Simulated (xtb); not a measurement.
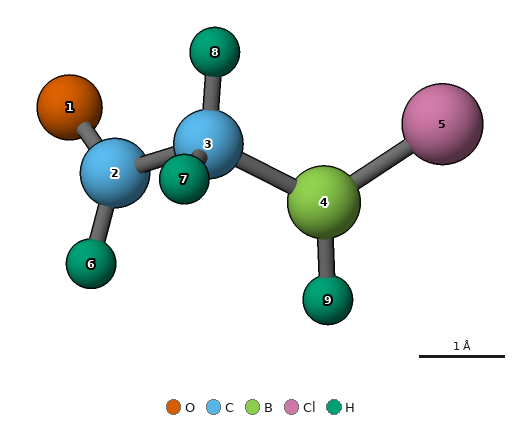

Figure 1. The structure as given in the input (ball-and-stick view, seen at an oblique angle; atoms are numbered from 1 in the order of the input). Bond lengths as drawn: B–C 1.59 Å, B–Cl 1.68 Å, B–H 1.17 Å, C–C 1.50 Å, C–H 1.09 to 1.11 Å and C–O 1.20 Å.

## Single-point calculation of C$_{2}$H$_{4}$BClO

The run: single-point calculation of C$_{2}$H$_{4}$BClO, SMILES O=CCBCl. Method and program: GFN-FF, ALPB solvent thf (xtb 6.7.1).

The geometry comes from this level: GFN2-xTB.

Input file (mol.xyz):
```
9
C2H4BClO
O     -2.249570     0.231980     0.313740
C     -1.244960    -0.410660     0.207600
C      0.129450     0.067630     0.573650
B      1.027030     0.234910    -0.730470
Cl     1.845740     1.677680    -1.010130
H     -1.262280    -1.438880    -0.201100
H      0.580190    -0.708590     1.196950
H      0.045320     0.985940     1.155720
H      1.129090    -0.640000    -1.505940
```

File .CHRG:
```
0
```

File .UHF:
```
0
```

Run on 1 thread of Intel Xeon (Granite Rapids), 64 GiB of memory available, shared host.

Launched with:
```bash
xtb mol.xyz --gfnff --alpb thf --scc > out.txt 2> xtb.err
```

The program's output:
```
* xtb version 6.7.1
   ID    Z sym.   atoms
    1    8 O      1
    2    6 C      2, 3
    3    5 B      4
    4   17 Cl     5
    5    1 H      6-9

           -------------------------------------------------
          |                Calculation Setup                |
           -------------------------------------------------

          program call               : xtb mol.xyz --gfnff --alpb thf --scc
          coordinate file            : mol.xyz
          omp threads                :                     1

          charge from .CHRG file: 0

          ==================== Thresholds ====================
          CN  :   150.00000
          rep :   500.00000
          disp:  2500.00000
          HB1 :   250.00000
          HB2 :   450.00000

          Pauling EN used:
          Z : 1  EN :  2.20
          Z : 5  EN :  2.04
          Z : 6  EN :  2.55
          Z : 8  EN :  3.44
          Z :17  EN :  3.16
          electric field strengths (au): 0.000

           -------------------------------------------------
          |           Force Field Initialization            |
           -------------------------------------------------

          distances ...
          ----------------------------------------
          generating topology and atomic info file ...
          pair mat ...
          computing topology distances matrix with Floyd-Warshall algo ...
          making topology EEQ charges ...
          #fragments for EEQ constrain: 1
          ----------------------------------------
          generating topology and atomic info file ...
          pair mat ...
          computing topology distances matrix with Floyd-Warshall algo ...
          making topology EEQ charges ...
          #fragments for EEQ constrain: 1
          rings ...
          # BATM   32
          # H in HB   4

  atom   neighbors  erfCN metchar sp-hybrid imet pi  qest     coordinates
    1  O       1    0.98   0.00         2    0    1  -0.365   -4.251071    0.438379    0.592883
    2  C       3    2.78   0.00         2    0    1   0.109   -2.352633   -0.776035    0.392307
    3  C       4    3.49   0.00         3    0    0  -0.027    0.244625    0.127802    1.084041
    4  B       3    2.77   0.02         2    0    1   0.006    1.940805    0.443916   -1.380388
    5  Cl      1    0.99   0.00         0    0    1  -0.052    3.487943    3.170356   -1.908869
    6  H       1    0.97   0.01         0    0    0   0.083   -2.385363   -2.719089   -0.380024
    7  H       1    0.97   0.00         0    0    0   0.082    1.096400   -1.339041    2.261908
    8  H       1    0.97   0.00         0    0    0   0.082    0.085642    1.863157    2.183994
    9  H       1    0.96   0.01         0    0    0   0.082    2.133671   -1.209425   -2.845814

          #atoms :   9
          #bonds :   8
          #angl  :   12
          #tors  :   14
          #nmol  :   1
          #optfrag :   1
           -------------------------------------------------
          |                   G F N - F F                   |
          |          A general generic force-field          |
          |                  Version 1.0.3                  |
           -------------------------------------------------
      * Solvation model:               ALPB
        Solvent                        thf
        Parameter file                 internal GFN-FF/ALPB
        Dielectric constant                7.6000E+00
        Reference state                gsolv [1 M gas/solution]
        Free energy shift                  4.8933E-03 Eh       3.0706E+00 kcal/mol
        Temperature                        2.9815E+02 K
        Density                            8.8300E-01 kg/L
        Solvent mass                       7.2106E+01 g/mol
        Interaction kernel             P16
        Born radius scaling (c1)           1.9917E+00
        Born radii integrator          GBOBC
        Born offset                        0.0000E+00 a0       0.0000E+00 AA
        H-bond correction              true
        Ion screening                  false
        Surface tension                    1.0000E-05 Eh       1.5569E+01 dyn/cm
        Grid points                               230 per atom
          Number of HB bonds (bound hydrogen)     24
          Number of HB bonds (unbound hydrogen)   0
          Number of XB bonds                      10

 E+G (total)                   0 d,  0 h,  0 min,  0.000 sec
 distance/D3 list               ...        0 min,  0.000 sec (  0.406%)
 non bonded repulsion           ...        0 min,  0.000 sec (  4.716%)
 dCN                            ...        0 min,  0.000 sec (  1.541%)
 EEQ energy and q               ...        0 min,  0.000 sec (  4.457%)
 D3                             ...        0 min,  0.000 sec (  6.014%)
 EEQ gradient                   ...        0 min,  0.000 sec (  6.945%)
 bonds                          ...        0 min,  0.000 sec (  3.818%)
 bend and torsion               ...        0 min,  0.000 sec (  7.851%)
 bonded ATM                     ...        0 min,  0.000 sec (  2.723%)
 HB/XB (incl list setup)        ...        0 min,  0.000 sec (  6.426%)
 GBSA                           ...        0 min,  0.000 sec ( 57.877%)

         :::::::::::::::::::::::::::::::::::::::::::::::::::::
         ::                     SUMMARY                     ::
         :::::::::::::::::::::::::::::::::::::::::::::::::::::
         :: total energy              -1.225461291992 Eh    ::
         :: total w/o Gsolv           -1.212358795903 Eh    ::
         :: total w/o Gsasa/hb        -1.216767100448 Eh    ::
         :: gradient norm              0.041742101183 Eh/a0 ::
         ::.................................................::
         :: bond energy               -1.210952738112 Eh    ::
         :: angle energy               0.002042868124 Eh    ::
         :: torsion energy             0.001413304646 Eh    ::
         :: repulsion energy           0.065984869190 Eh    ::
         :: electrostat energy        -0.067049704349 Eh    ::
         :: dispersion energy         -0.003886909253 Eh    ::
         :: HB energy                 -0.000006809636 Eh    ::
         :: XB energy                  0.000000000000 Eh    ::
         :: bonded atm energy          0.000096323485 Eh    ::
         :: external energy            0.000000000000 Eh    ::
         :: -> Gsolv                  -0.013102496089 Eh    ::
         ::    -> Gborn               -0.004408304545 Eh    ::
         ::    -> Gsasa               -0.012459905561 Eh    ::
         ::    -> Ghb                 -0.001127577123 Eh    ::
         ::    -> Gshift               0.004893291139 Eh    ::
         :: add. restraining           0.000000000000 Eh    ::
         :: total charge               0.000000000000 e     ::
         :::::::::::::::::::::::::::::::::::::::::::::::::::::

           -------------------------------------------------
          |                Property Printout                |
           -------------------------------------------------

molecular dipole:
                 x           y           z       tot (Debye)
 q only:        1.358      -0.826       0.058       4.042

           -------------------------------------------------
          | TOTAL ENERGY               -1.225461291992 Eh   |
          | GRADIENT NORM               0.041742101183 Eh/α |
           -------------------------------------------------
########################################################################
[WARNING] Runtime exception occurred
-1- gfnff_setup: Could not read topology file.
########################################################################

------------------------------------------------------------------------
------------------------------------------------------------------------
 total:
 *  cpu-time:     0 d,  0 h,  0 min,  0.002 sec
 * ratio c/w:     0.999 speedup
 SCF:
 *  cpu-time:     0 d,  0 h,  0 min,  0.000 sec
 * ratio c/w:     1.000 speedup
```

Results in brief:

| quantity | value |
| --- | --- |
| outcome | converged |
| total energy | −1.225461 hartree |
| dispersion energy | −0.003887 hartree |
| solvation energy | −0.013102 hartree |
| dipole moment | 4.04 D |
| peak memory | 0.074 GiB |
